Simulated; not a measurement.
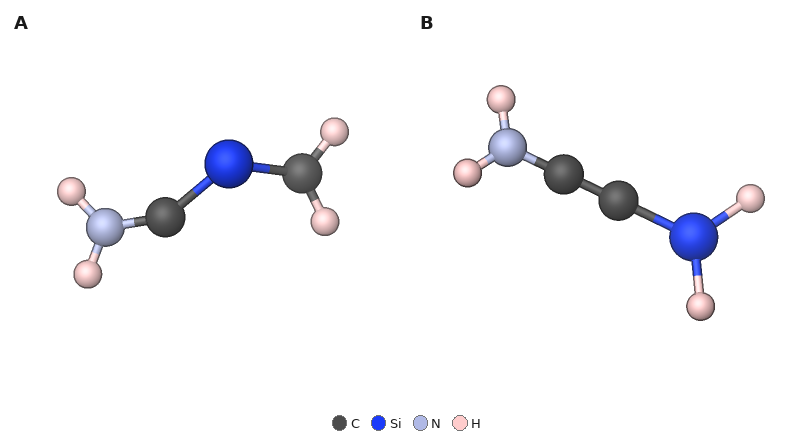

2 stationary structures of one formula. The species has charge +1 and is a spin singlet. Geometries: PBE-D4/def2-SVP. Electronic energies: PBE-D4/def2-SVP, without zero-point energy. No frequency run is at hand to confirm each as a minimum. Each is one conformer, not always the lowest.

**Which structure is the most stable?**

B is lowest; A lies 1.631 eV above it (C1).

Of two timed runs behind this (inputs of 8 atoms), the shorter needed 20 s of wall time and the longer 46 s, on 2 threads of Intel Xeon Platinum 8259CL. The hosts were shared, so the times are rough. The program was a development build.
